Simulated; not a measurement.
## Geometry relaxation of SiH₄O

- system: SiH₄O
- method: RKS PBE0/cc-pVDZ

The input holds or restrains some coordinates. It belongs to a series of runs on one base structure; here: pulled along the bonds that form and break, towards end B. Figures and captions count atoms from 1; the log counts them from 0 in places.

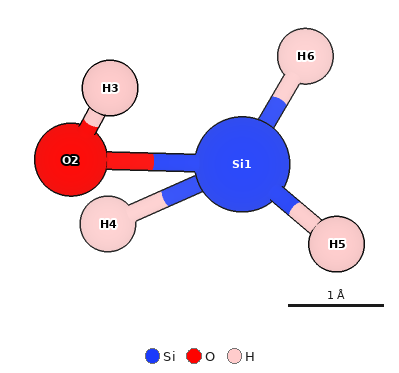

*The input geometry (ball-and-stick view, seen at a tilt; atoms are numbered from 1 in the order of the input).*

Bond lengths as drawn: H–O 1.01 Å, H–Si 1.46 to 1.66 Å and O–Si 1.88 Å.

## Input file
```yaml
crystal:
  periodic: [false, false, false]
  atoms:
    - { symbol: Si, position_ang: [0.0, 0.0, 0.0] }
    - { symbol: O, position_ang: [1.0382, 0.0, 1.5673] }
    - { symbol: H, position_ang: [0.1287, -0.2814, 1.9044] }
    - { symbol: H, position_ang: [1.629, 0.0, 0.3193] }
    - { symbol: H, position_ang: [-0.6877, 1.1914, -0.4862] }
    - { symbol: H, position_ang: [-0.6877, -1.1914, -0.4862] }
basis:
  gaussian: { orbitals: cc-pVDZ }
hamiltonian:
  xc: pbe0
relax:
  f_tol: 0.15
  max_steps: 25
  restrain:
    - { distance: [1, 3], at: 1.01, k: 30.0 }
    - { distance: [0, 1], at: 2.88, k: 30.0 }
    - { distance: [0, 3], at: 2.66, k: 30.0 }
```

Run on 1 thread of AMD EPYC (Zen 5), 32 GiB of memory available, shared host.

Run as:
```bash
dft run input.yaml --threads 1 --pin off --max-ram 2048MiB --backend cpu --events-out ev --progress --plain --runs-dir out
```

## Output
```
The last accepted step is kept in [file] (removed where the run ends without a failure and the disk answers)
Engine: dft, x86_64-unknown-linux-gnu
Functional definition: PBE0
  parameter a = 0.25
  parameter kappa = 0.804
  parameter beta = 0.06672455060314922
  exchange = (1 - a)*pbe_x(kappa = kappa, mu = beta*pi^2/3) + a*exact_x
  correlation = pbe_c(beta = beta)
561 factors; integrals over basis functions are off by at most 6.6e-4 eV
mean field evaluation 1: about -9976.0803 eV, gradient 4.5e1 eV
mean field evaluation 2: about -9954.8138 eV, gradient 1.1e2 eV
mean field evaluation 4: about -9980.0540 eV, gradient 3.6e0 eV
mean field evaluation 8: about -9980.1007 eV, gradient 5.4e-2 eV
mean field -9980.10071324 eV, -366.7619364563 hartree, gradient 4.8e-5 eV, S^2 0.000000; 0 other end points of the search recorded, 0 dependent functions left out
the calculation of the forces begins
reference -9980.10073578 eV, -366.7619372848 hartree; 13, 13 occupied and 39, 39 virtual orbitals, 561 factors
relax step   1: F+E_penalty+E_count = -9980.10071324 eV  Δ(F+E_penalty+E_count) = +0.000e0 eV  max|allowed force component| = 5.072e0 eV/Å  E_restraint = 32.06309615 eV  max|allowed force component, restraints' pulls added| = 4.112e1 eV/Å  Δτ_max = 0.0000 Å  (23 SCF iters, accepted)
  distance O 1 - H 3 = 1.3808 Å
  distance Si 0 - O 1 = 1.8800 Å
  distance Si 0 - H 3 = 1.6600 Å
these checks for a lower state are left out or cut short: starts, cluster_reference, orbital_swaps, neighbouring_geometries, increment
561 factors; integrals over basis functions are off by at most 8.1e-4 eV
mean field evaluation 16: about -9978.8668 eV, gradient 8.4e-1 eV
mean field -9978.87139236 eV, -366.7167597471 hartree, gradient 2.7e-5 eV, S^2 0.000000; 0 other end points of the search recorded, 0 dependent functions left out
[... from here on the field's lines of each further geometry are left out, up to the last ...]
relax step   2: F+E_penalty+E_count = -9978.87139236 eV  Δ(F+E_penalty+E_count) = +1.229e0 eV  max|allowed force component| = 6.724e0 eV/Å  E_restraint = 17.69961217 eV  max|allowed force component, restraints' pulls added| = 2.658e1 eV/Å  Δτ_max = 0.1966 Å  (29 SCF iters, accepted)
relax step   3: F+E_penalty+E_count = -9977.85110007 eV  Δ(F+E_penalty+E_count) = +1.020e0 eV  max|allowed force component| = 6.199e0 eV/Å  E_restraint = 7.44223470 eV  max|allowed force component, restraints' pulls added| = 1.570e1 eV/Å  Δτ_max = 0.1948 Å  (34 SCF iters, accepted)
relax step   4: F+E_penalty+E_count = -9978.41228685 eV  Δ(F+E_penalty+E_count) = -5.612e-1 eV  max|allowed force component| = 4.833e0 eV/Å  E_restraint = 1.32651477 eV  max|allowed force component, restraints' pulls added| = 8.471e0 eV/Å  Δτ_max = 0.1948 Å  (30 SCF iters, accepted)
relax step   5: F+E_penalty+E_count = -9979.94023445 eV  Δ(F+E_penalty+E_count) = -1.528e0 eV  max|allowed force component| = 4.059e0 eV/Å  E_restraint = 0.02720714 eV  max|allowed force component, restraints' pulls added| = 3.105e0 eV/Å  Δτ_max = 0.1932 Å  (29 SCF iters, accepted)
relax step   6: F+E_penalty+E_count = -9981.06228353 eV  Δ(F+E_penalty+E_count) = -1.122e0 eV  max|allowed force component| = 1.850e0 eV/Å  E_restraint = 0.04394262 eV  max|allowed force component, restraints' pulls added| = 2.506e0 eV/Å  Δτ_max = 0.1949 Å  (28 SCF iters, accepted)
relax step   7: F+E_penalty+E_count = -9981.70775302 eV  Δ(F+E_penalty+E_count) = -6.455e-1 eV  max|allowed force component| = 1.595e0 eV/Å  E_restraint = 0.08498665 eV  max|allowed force component, restraints' pulls added| = 3.082e0 eV/Å  Δτ_max = 0.1948 Å  (27 SCF iters, accepted)
relax step   8: F+E_penalty+E_count = -9981.98093969 eV  Δ(F+E_penalty+E_count) = -2.732e-1 eV  max|allowed force component| = 1.279e0 eV/Å  E_restraint = 0.02587298 eV  max|allowed force component, restraints' pulls added| = 1.855e0 eV/Å  Δτ_max = 0.2000 Å  (27 SCF iters, accepted)
relax step   9: F+E_penalty+E_count = -9982.08621667 eV  Δ(F+E_penalty+E_count) = -1.053e-1 eV  max|allowed force component| = 1.205e0 eV/Å  E_restraint = 0.02531772 eV  max|allowed force component, restraints' pulls added| = 1.561e-1 eV/Å  Δτ_max = 0.2000 Å  (27 SCF iters, accepted)
relax step  10: F+E_penalty+E_count = -9982.09262685 eV  Δ(F+E_penalty+E_count) = -6.410e-3 eV  max|allowed force component| = 1.165e0 eV/Å  E_restraint = 0.02373928 eV  max|allowed force component, restraints' pulls added| = 1.310e-1 eV/Å  Δτ_max = 0.1019 Å  (27 SCF iters, accepted)
relax step  11: F+E_penalty+E_count = -9982.06670549 eV  Δ(F+E_penalty+E_count) = +2.592e-2 eV  max|allowed force component| = 1.238e0 eV/Å  E_restraint = 0.01564107 eV  max|allowed force component, restraints' pulls added| = 8.861e-1 eV/Å  Δτ_max = 0.1869 Å  (26 SCF iters, rejected (line search))
relax step  12: F+E_penalty+E_count = -9982.09052697 eV  Δ(F+E_penalty+E_count) = +2.100e-3 eV  max|allowed force component| = 1.033e0 eV/Å  E_restraint = 0.01984246 eV  max|allowed force component, restraints' pulls added| = 3.235e-1 eV/Å  Δτ_max = 0.0912 Å  (23 SCF iters, accepted)
the calculation of the forces begins
reference -9982.09306297 eV, -366.8351539583 hartree; 13, 13 occupied and 39, 39 virtual orbitals, 561 factors
relax step  13: F+E_penalty+E_count = -9982.09304103 eV  Δ(F+E_penalty+E_count) = -2.514e-3 eV  max|allowed force component| = 1.240e0 eV/Å  E_restraint = 0.01762478 eV  max|allowed force component, restraints' pulls added| = 1.416e-1 eV/Å  Δτ_max = 0.1000 Å  (27 SCF iters, accepted)
  distance O 1 - H 3 = 0.9877 Å
  distance Si 0 - O 1 = 2.8551 Å
  distance Si 0 - H 3 = 2.6678 Å
561 factors; integrals over basis functions are off by at most 6.5e-4 eV
mean field evaluation 96: about -9971.4273 eV, gradient 7.3e1 eV
```

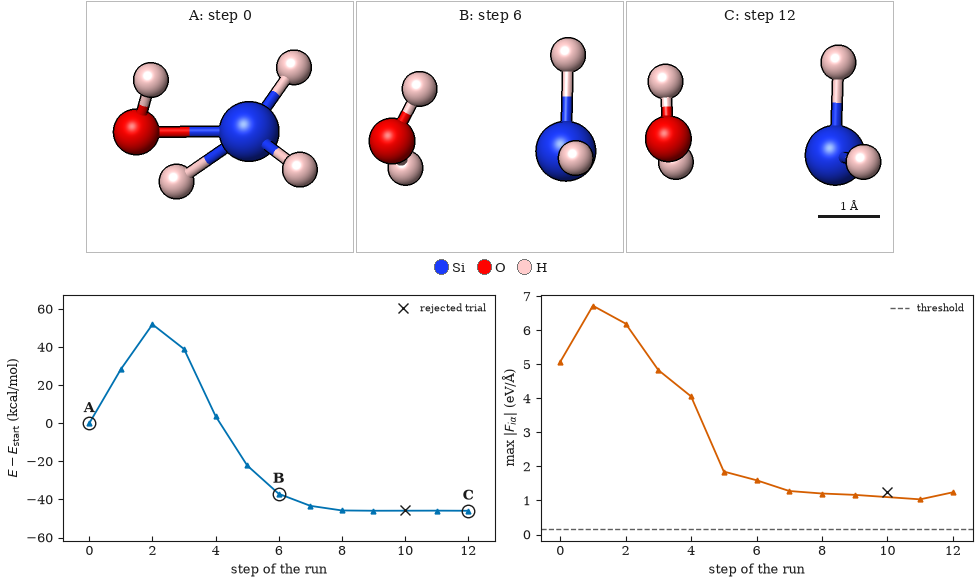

*Frames of the restrained relaxation (ball-and-stick view, seen at a tilt) above the curves, on which the letters mark them (the first geometry is step 0 here and step 1 in the log).*

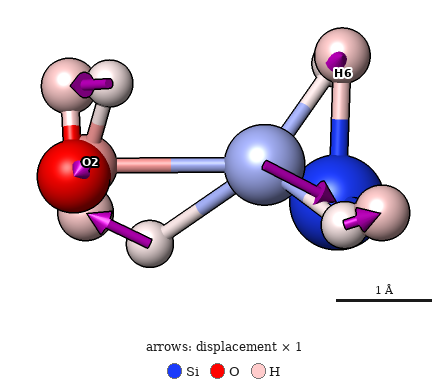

*Start (faint) and end (solid) with the displacements as pink arrows, at true length (ball-and-stick view, seen at a tilt). The two geometries are laid on each other by the best rigid fit.*

The atom that moves furthest after the best rigid fit is Si1 (0.93 Å). By element the largest moves are Si 0.93 Å, H 0.77 Å, O 0.25 Å. Among the contacts that change: Si1–H4 1.660 → 2.668 Å, Si1–O2 1.880 → 2.855 Å, O2–H4 1.381 → 0.988 Å, Si1–H6 1.459 → 1.545 Å. New bonds form: O2–H4 (1.38 → 0.99 Å). Bonds break: Si1–H4 (1.66 → 2.67 Å), Si1–O2 (1.88 → 2.86 Å). Among the angles that change: H5–Si1–H6 109.5° → 91.8°. Over 12 geometry steps the energy falls by 45.9 kcal/mol. Largest force component: 5.1 eV/Å at the start, 1.2 eV/Å at the end. The line search rejected the trial step at point 10 (counted from 0) and went back. (Atoms are counted from 1 in the order of the input.)

```
mean field -9982.09304103 eV, -366.8351531522 hartree, gradient 1.9e-5 eV, S^2 0.000000; 1 other end points of the search recorded, 0 dependent functions left out
the calculation of the forces begins
reference -9982.09306297 eV, -366.8351539583 hartree; 13, 13 occupied and 39, 39 virtual orbitals, 561 factors
Total energy: -9982.09306297 eV, -366.8351539583 hartree
Atom 0 at    -0.114322     0.078725    -0.902603 Å, force     0.137687     0.028617     0.507729 eV/Å
Atom 1 at     1.162246     0.198053     1.648472 Å, force     0.182216    -0.344260    -1.240275 eV/Å
Atom 2 at     0.757065    -0.607564     2.000768 Å, force     0.017552     0.002342    -0.001889 eV/Å
Atom 3 at     1.781437    -0.147261     0.960762 Å, force    -0.394563     0.291227     0.734488 eV/Å
Atom 4 at    -1.134413     1.190713    -0.614707 Å, force     0.026088    -0.001683    -0.000774 eV/Å
Atom 5 at    -1.031514    -0.994066    -0.274091 Å, force     0.031020     0.023757     0.000722 eV/Å
Dipole moment:     0.118157    -0.337611     0.146941 e Å
```

## Trajectory as extended XYZ (Å, eV, eV/Å), 13 frames, from step=1 to step=13
```
6
Properties=species:S:1:pos:R:3:forces:R:3 step=1 energy=-9980.10071
Si    0.0000    0.0000    0.0000    4.8849   0.6402  -2.1426
O     1.0382    0.0000    1.5673   -5.0723  -0.3859   3.1085
H     0.1287   -0.2814    1.9044    2.0239   0.0293   1.8459
H     1.6290    0.0000    0.3193   -0.8451  -0.2060  -4.0065
H    -0.6877    1.1914   -0.4862   -0.5416   0.6996   0.5732
H    -0.6877   -1.1914   -0.4862   -0.4498  -0.7772   0.6215
6
Properties=species:S:1:pos:R:3:forces:R:3 step=2 energy=-9978.87139
Si   -0.1503    0.0041   -0.1267    6.7242   0.2621   0.1699
O     1.0924   -0.0053    1.6124   -3.7619  -0.0971   0.6335
H     0.1529   -0.2789    1.9171    2.4195   0.0918   0.4452
H     1.7343   -0.0018    0.3968   -2.7670  -0.3498  -1.5208
H    -0.7051    1.2121   -0.4909   -1.3829   2.1990   0.1048
H    -0.7038   -1.2116   -0.4902   -1.2319  -2.1059   0.1673
6
Properties=species:S:1:pos:R:3:forces:R:3 step=3 energy=-9977.85110
Si   -0.2871    0.0066   -0.2654    6.1992  -0.0609   0.1464
O     1.1777   -0.0080    1.6489   -1.7888  -0.0145  -1.0033
H     0.1861   -0.2751    1.9090    3.0502   0.3027  -1.0503
H     1.7890   -0.0071    0.5113   -3.7402  -0.4705   1.5708
H    -0.7241    1.2424   -0.4933   -1.9448   3.5339   0.1352
H    -0.7211   -1.2403   -0.4919   -1.7756  -3.2908   0.2013
6
Properties=species:S:1:pos:R:3:forces:R:3 step=4 energy=-9978.41229
Si   -0.3928    0.0058   -0.4290    4.8326   0.0477  -1.2245
O     1.2785   -0.0081    1.6673   -1.2435  -0.1738  -1.5284
H     0.2434   -0.2680    1.8727    3.6940   0.5406  -1.6628
H     1.8120   -0.0178    0.6815   -3.4564  -0.4595   2.9212
H    -0.7630    1.3131   -0.4880   -1.9466   2.6207   0.7310
H    -0.7576   -1.3064   -0.4858   -1.8801  -2.5758   0.7635
6
Properties=species:S:1:pos:R:3:forces:R:3 step=5 energy=-9979.94023
Si   -0.3871    0.0111   -0.6220    4.0593  -0.1441  -2.0933
O     1.3085   -0.0051    1.6814   -1.0921   0.2223   0.6569
H     0.3332   -0.2583    1.8185    2.3378   0.1708  -1.2410
H     1.8057   -0.0342    0.8252   -1.7088  -0.4833   0.3846
H    -0.8228    1.3794   -0.4436   -1.8562   0.6026   1.1405
H    -0.8171   -1.3742   -0.4409   -1.7401  -0.3683   1.1524
6
Properties=species:S:1:pos:R:3:forces:R:3 step=6 energy=-9981.06228
Si   -0.2632    0.0115   -0.7725    1.8504   0.1114  -0.9195
O     1.2937    0.0221    1.7089    1.4539   0.9810  -0.0412
H     0.3871   -0.2682    1.7799   -0.2387  -0.6308  -0.7929
H     1.8174   -0.0595    0.8743   -1.4988  -0.4631   0.5996
H    -0.9125    1.3713   -0.3884   -0.7960  -0.8936   0.5380
H    -0.9020   -1.3586   -0.3837   -0.7708   0.8950   0.6160
6
Properties=species:S:1:pos:R:3:forces:R:3 step=7 energy=-9981.70775
Si   -0.1240    0.0277   -0.8899   -0.2941   0.1991   0.5844
O     1.2734    0.1486    1.6918   -0.0349  -0.1549  -1.2565
H     0.4164   -0.3465    1.7509    1.4003   0.0456  -0.4787
H     1.8712   -0.1419    0.9329   -1.5952  -0.0728   1.3966
H    -1.0227    1.2279   -0.3423    0.2478  -0.8335  -0.2056
H    -0.9939   -1.1972   -0.3247    0.2762   0.8166  -0.0402
6
Properties=species:S:1:pos:R:3:forces:R:3 step=8 energy=-9981.98094
Si   -0.1163    0.0492   -0.9333   -0.0274   0.1845   0.6336
O     1.2167    0.2151    1.6354   -0.0242  -0.4510  -1.2786
H     0.5355   -0.4478    1.8757    0.7527   0.1485  -0.3419
H     1.8102   -0.1787    0.9373   -0.9138   0.1324   1.1607
H    -1.0423    1.1720   -0.3886    0.0844  -0.2608  -0.1648
H    -0.9833   -1.0912   -0.3078    0.1283   0.2465  -0.0089
6
Properties=species:S:1:pos:R:3:forces:R:3 step=9 energy=-9982.08622
Si   -0.1098    0.0951   -0.9467    0.1242   0.0068   0.7029
O     1.1552    0.1996    1.6033    0.1069  -0.3240  -1.2050
H     0.6014   -0.5438    1.8860    0.0734   0.0244  -0.0172
H     1.7554   -0.2060    0.9361   -0.3029   0.2347   0.6982
H    -1.1031    1.1768   -0.4982   -0.0246  -0.0143  -0.0625
H    -0.8787   -1.0031   -0.1619    0.0230   0.0724  -0.1164
6
Properties=species:S:1:pos:R:3:forces:R:3 step=10 energy=-9982.09263
Si   -0.1091    0.1138   -0.9239    0.2196   0.1329   0.4745
O     1.1984    0.2090    1.6089    0.0316  -0.2950  -1.1652
H     0.6364   -0.4971    1.9544   -0.0244  -0.0733   0.0663
H     1.7559   -0.2570    0.9470   -0.1988   0.2872   0.5951
H    -1.1480    1.1681   -0.5112    0.0084  -0.0196  -0.0207
H    -0.9130   -1.0182   -0.2566   -0.0364  -0.0323   0.0500
6
Properties=species:S:1:pos:R:3:forces:R:3 step=11 energy=-9982.06670 accepted=F
Si   -0.1192    0.1226   -0.9551    0.1477   0.0430   0.5870
O     1.1678    0.2132    1.5989   -0.3169  -1.2377  -0.5872
H     0.7468   -0.5314    2.1012    0.4573   0.8459  -0.6523
H     1.7293   -0.2558    0.9370   -0.2892   0.3561   0.7072
H    -1.1603    1.1808   -0.5560    0.0128  -0.0217  -0.0316
H    -0.9439   -1.0108   -0.3073   -0.0117   0.0144  -0.0232
6
Properties=species:S:1:pos:R:3:forces:R:3 step=12 energy=-9982.09053
Si   -0.1137    0.1146   -0.9350    0.1870   0.0540   0.5431
O     1.1768    0.2088    1.6094   -0.0699  -0.6821  -1.0333
H     0.6944   -0.5366    2.0127    0.1665   0.2858  -0.1532
H     1.7486   -0.2390    0.9432   -0.2660   0.3451   0.6647
H    -1.1524    1.1777   -0.5497   -0.0011  -0.0043  -0.0168
H    -0.9331   -1.0069   -0.2620   -0.0165   0.0016  -0.0044
6
Properties=species:S:1:pos:R:3:forces:R:3 step=13 energy=-9982.09304
Si   -0.1143    0.0787   -0.9026    0.1377   0.0286   0.5077
O     1.1622    0.1981    1.6485    0.1822  -0.3443  -1.2403
H     0.7571   -0.6076    2.0008    0.0176   0.0023  -0.0019
H     1.7814   -0.1473    0.9608   -0.3946   0.2912   0.7345
H    -1.1344    1.1907   -0.6147    0.0261  -0.0017  -0.0008
H    -1.0315   -0.9941   -0.2741    0.0310   0.0238   0.0007
```

## Summary

```csv
quantity,value
outcome,converged under the restraints of the input
total energy,−9982.0931 eV
mean-field energy,−9982.0931 eV
"largest force (length of the vector) at the end, held atoms and coordinates included",1.300 eV/Å
wall time,5.7 s
peak memory,0.12 GiB
```
